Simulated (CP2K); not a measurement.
**CH4F3NTi (SMILES C[NH][Ti]([F])([F])[F]): PM6**

What is the vertical ionisation energy of CH4F3NTi at PM6? 

Program for the calculation: CP2K 2026.2.

### 1 The system as given

CH4F3NTi has 10 atoms, charge 0, and is taken as a singlet. As SMILES, `C[NH][Ti]([F])([F])[F]`. Geometry: a rough force-field guess.

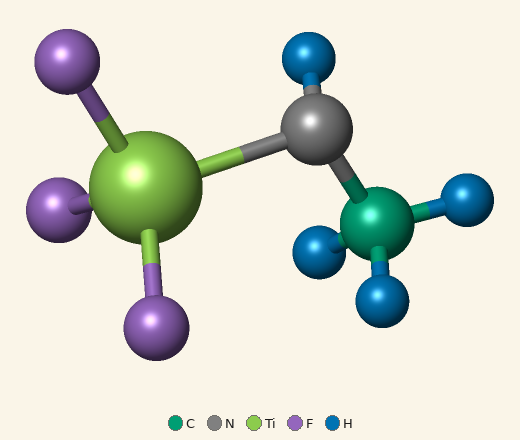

The structure, seen from a chosen angle (carbon teal, nitrogen grey, titanium green, fluorine purple, hydrogen blue).

### 2 Energy and gradient at PM6

molecule.xyz

```xyz
10

C     -0.049800    -1.072800     1.006800
N      0.836300    -0.020700     0.533100
Ti    -0.162100     1.081400    -0.918500
F     -0.497900    -0.045900    -2.391600
F      1.019500     2.490600    -1.523400
F     -1.737800     1.842800    -0.168900
H     -0.432400    -1.627700     0.138300
H     -0.925600    -0.513700     1.471900
H      0.401300    -1.676100     1.775400
H      1.631500    -0.509100     0.080000
```

calc.inp

```
&FORCE_EVAL
  METHOD QS
  &DFT
    &QS
      METHOD PM6
      EPS_DEFAULT 1.0E-10
      &SE
        &COULOMB
          CUTOFF [angstrom] 50
          RC_RANGE [angstrom] 0
        &END COULOMB
        &EXCHANGE
          CUTOFF [angstrom] 50
          RC_RANGE [angstrom] 0
        &END EXCHANGE
      &END SE
    &END QS
    &POISSON
      PERIODIC NONE
      POISSON_SOLVER ANALYTIC
    &END POISSON
    &SCF
      SCF_GUESS ATOMIC
      EPS_SCF 1.0E-06
      MAX_SCF 40
      &OT
        MINIMIZER DIIS
        PRECONDITIONER FULL_ALL
      &END OT
      &OUTER_SCF
        EPS_SCF 1.0E-06
        MAX_SCF 8
      &END OUTER_SCF
    &END SCF
    &PRINT
      &MOMENTS
        PERIODIC F
        REFERENCE COM
        MAX_MOMENT 1
      &END MOMENTS
      &MO_CUBES
        NLUMO 1
        NHOMO -1
        WRITE_CUBE F
      &END MO_CUBES
      &HIRSHFELD OFF
      &END HIRSHFELD
    &END PRINT
  &END DFT
  &SUBSYS
    &CELL
      ABC 19.4 20.2 20.2
      PERIODIC NONE
    &END CELL
    &TOPOLOGY
      COORD_FILE_NAME molecule.xyz
      COORD_FILE_FORMAT XYZ
      &CENTER_COORDINATES
      &END CENTER_COORDINATES
    &END TOPOLOGY
  &END SUBSYS
  &PRINT
    &FORCES ON
    &END FORCES
  &END PRINT
&END FORCE_EVAL

&GLOBAL
  PROJECT calc
  RUN_TYPE ENERGY_FORCE
  PRINT_LEVEL MEDIUM
&END GLOBAL
```

Command:

```bash
$ OMP_NUM_THREADS=1 cp2k.psmp calc.inp > calc.out
```

Standard output:

```text
CP2K| version string:                                       CP2K version 2026.2
[...]
 GLOBAL| Method name                                                        CP2K
[...]
 GLOBAL| Run type                                                   ENERGY_FORCE
[...]
                             - Atoms:                                         10
[...]
                             - Spherical basis functions:                     33
[...]
 Number of electrons:                                                         38
[...]
     1 OT DIIS     0.15E+00    0.0     0.34190540       -61.1138189352 -6.11E+01
[...]
     9 OT DIIS     0.15E+00    0.0     0.00000062       -67.7106332782 -4.68E-10
  *** SCF run converged in     9 steps ***
  Core-core repulsion energy [eV]:                           2885.11672129827866
  Core Hamiltonian energy [eV]:                             -3119.24618471922440
  Two-electron integral energy [eV]:                        -3216.74113976745684
  Electronic energy [eV]:                                   -4727.61675460295282
  Total energy [eV]:                                        -1842.50003330467439
  Atomic reference energy [eV]:                              1831.74921316052087
  Heat of formation [kcal/mol]:                              -247.91982180903469
[...]
 SE_DIPOLE| Moment [Debye]         -0.20326801       3.30045732      -1.27139364
 SE_DIPOLE| Derivative [a.u.]       0.00000000       0.00000000       0.00000000
 *** WARNING in qs_scf_post_se.F:140 :: Printing of MO cube files not ***
 *** implemented for Semi-Empirical method.                           ***
 ENERGY| Total FORCE_EVAL ( QS ) energy [hartree]            -67.710633278294324
 FORCES| Atomic forces [hartree/bohr]
 FORCES|   Atom     x               y               z               |f|
 FORCES|      1 -3.55065332E-02  1.77897760E-02  8.04764993E-03   4.05210402E-02
 FORCES|      2  6.56899707E-03  1.86158342E-02 -5.66444567E-02   5.99857939E-02
 FORCES|      3  1.03824021E-02  3.46958257E-02  6.43369038E-04   3.62216582E-02
 FORCES|      4  4.86469867E-03  1.86943318E-02  2.47275741E-02   3.13782768E-02
 FORCES|      5 -3.05853960E-02 -3.72991497E-02  1.37142953E-02   5.01475315E-02
 FORCES|      6  3.08028779E-02 -1.79242010E-02 -1.68121737E-02   3.94048658E-02
 FORCES|      7 -5.81847164E-03 -1.91311393E-02  4.06290934E-03   2.04049586E-02
 FORCES|      8 -3.83266036E-04 -1.32951600E-02  5.26354123E-03   1.43043014E-02
 FORCES|      9  3.39445578E-03 -1.24267526E-02  8.27221194E-03   1.53093436E-02
 FORCES|     10  1.62802355E-02  1.02806349E-02  8.72507942E-03   2.11391706E-02
 FORCES| Sum    -4.02455846E-16  2.35922393E-16 -7.63278329E-17
 FORCES| Total atomic force                                       4.72711351E-16
[...]
```

Run time: 1.7 s. Hardware: 1 thread of Intel Xeon Platinum 8488C (Sapphire Rapids), shared host; peak memory 0.19 GiB.

### 3 The doublet cation, same level

molecule.xyz is that of step 2.

mol.inp

```
&force_eval
   method Quickstep
   &dft
      charge 1
      multiplicity 2
      uks T
      &qs
         method PM6
         eps_default 1.0E-10
         &se
            &coulomb
               cutoff [angstrom] 50
               rc_range [angstrom] 0
            &end coulomb
            &exchange
               cutoff [angstrom] 50
               rc_range [angstrom] 0
            &end exchange
         &end se
      &end qs
      &poisson
         periodic NONE
         poisson_solver ANALYTIC
      &end poisson
      &scf
         scf_guess ATOMIC
         eps_scf 1.0E-06
         max_scf 30
         &ot ON
            minimizer DIIS
            preconditioner FULL_ALL
         &end ot
         &outer_scf
            eps_scf 1.0E-06
            max_scf 10
         &end outer_scf
      &end scf
      &print
         &moments
            periodic F
            reference COM
            max_moment 1
         &end moments
         &mo_cubes
            nlumo 1
            nhomo -1
            write_cube F
         &end mo_cubes
         &hirshfeld OFF
         &end hirshfeld
      &end print
   &end dft
   &subsys
      &cell
         abc [angstrom] 19.4 20.2 20.2
         periodic NONE
      &end cell
      &topology
         coord_file_name molecule.xyz
         coord_file_format XYZ
         &center_coordinates
         &end center_coordinates
      &end topology
   &end subsys
   &print
      &forces ON
      &end forces
   &end print
&end force_eval
&global
   project_name mol
   run_type ENERGY_FORCE
   print_level MEDIUM
&end global
```

Command:

```bash
$ OMP_NUM_THREADS=1 cp2k.psmp -i mol.inp -o mol.out
```

Standard output:

```text
CP2K| version string:                                       CP2K version 2026.2
[...]
 GLOBAL| Method name                                                        CP2K
[...]
 GLOBAL| Run type                                                   ENERGY_FORCE
[...]
                             - Atoms:                                         10
[...]
                             - Spherical basis functions:                     33
[...]
 Number of electrons:                                                         19
[...]
     1 OT DIIS     0.15E+00    0.0     0.18758551       -60.5344715170 -6.05E+01
[...]
    23 OT DIIS     0.15E+00    0.0     0.00000049       -67.3824034443 -2.41E-09
  *** SCF run converged in    23 steps ***
  Core-core repulsion energy [eV]:                           2885.11672129827866
  Core Hamiltonian energy [eV]:                             -3080.78236436657380
  Two-electron integral energy [eV]:                        -3275.80560446365189
  Electronic energy [eV]:                                   -4718.68516659839952
  Total energy [eV]:                                        -1833.56844530012131
  Atomic reference energy [eV]:                              1831.74921316052087
  Heat of formation [kcal/mol]:                               -41.95249309647257
[...]
 SE_DIPOLE| Moment [Debye]         -2.49124406       6.24456520      -5.06799510
 SE_DIPOLE| Derivative [a.u.]       0.00000000       0.00000000       0.00000000
 *** WARNING in qs_scf_post_se.F:140 :: Printing of MO cube files not ***
 *** implemented for Semi-Empirical method.                           ***
 ENERGY| Total FORCE_EVAL ( QS ) energy [hartree]            -67.382403444413484
 FORCES| Atomic forces [hartree/bohr]
 FORCES|   Atom     x               y               z               |f|
 FORCES|      1 -1.37678148E-02  5.19294486E-02  5.69247444E-03   5.40242966E-02
 FORCES|      2  8.43610333E-03 -3.25445386E-02 -1.67910752E-02   3.75799819E-02
 FORCES|      3 -2.82072757E-02  8.06473414E-02 -5.84614798E-02   1.03524822E-01
 FORCES|      4  8.97429617E-03  2.25951796E-02  3.91850034E-02   4.61144730E-02
 FORCES|      5 -3.71338667E-02 -4.88198804E-02  2.24170496E-02   6.53056574E-02
 FORCES|      6  4.44191671E-02 -2.48264328E-02 -1.88963715E-02   5.42815533E-02
 FORCES|      7 -5.37215337E-03 -2.19502271E-02 -4.41654025E-03   2.30256016E-02
 FORCES|      8 -6.23828037E-03 -1.36048379E-02  9.28797663E-03   1.76146038E-02
 FORCES|      9  4.76363837E-03 -2.05714348E-02  1.29248246E-02   2.47573680E-02
 FORCES|     10  2.41261859E-02  7.14538201E-03  9.05813821E-03   2.67428346E-02
 FORCES| Sum    -1.29063427E-15  1.24900090E-15  4.64905892E-16
 FORCES| Total atomic force                                       1.85522978E-15
[...]
```

Wall time 2 s (1 thread of Intel Xeon Platinum 8488C (Sapphire Rapids), shared host); peak memory 0.19 GiB.

### 4 What came out

At PM6:

| quantity | value |
| --- | --- |
| singlet CH4F3NTi: total energy | -67.71063 Eh |
| singlet CH4F3NTi: dipole moment | 3.54 D |
| singlet CH4F3NTi: heat of formation at this unrelaxed shape | -247.9 kcal/mol |
| singlet CH4F3NTi: largest force on an atom | 3.085 eV/Å |
| doublet cation: total energy | -67.38240 Eh |
| doublet cation: heat of formation at this unrelaxed shape | -42.0 kcal/mol |
| doublet cation: largest force on an atom | 5.323 eV/Å |
| vertical ionisation energy (to the doublet cation) | 8.932 eV |

In words: Removing an electron at fixed nuclei costs 8.93 eV (862 kJ/mol). The largest force (singlet CH4F3NTi) is 3.08 eV/Å: the shape isn't a stationary point for this species at this level.
